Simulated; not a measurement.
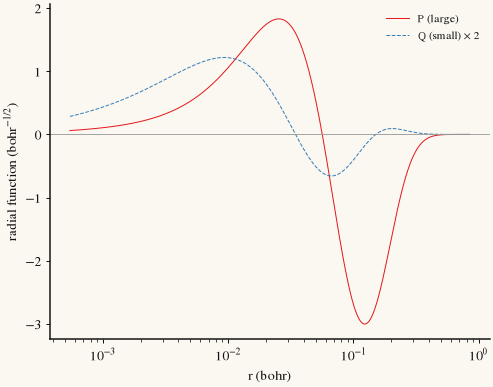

System: U⁷¹⁺ (Z = 92, 21 electrons), configuration [Ar] 3d3 (3d3/2: 3). Level of theory: Dirac Kohn-Sham, BLYP, spin-unpolarised, spherical densities, finite nucleus. Computed with the in-house radial solver.

The plot shows the large and small radial components of the 3p1/2 spinor.

Read the plot.

Answer. The spinor has κ = 1: the large component has l = 1 and 1 radial node (r = 0.0563 bohr), the small one has l = 0. The small component carries 1.1 % of the norm; ⟨r⟩ = 0.131 bohr and the eigenvalue is −10.14 keV.

The run behind this took 0.06 s of wall time on one thread (processor not recorded).
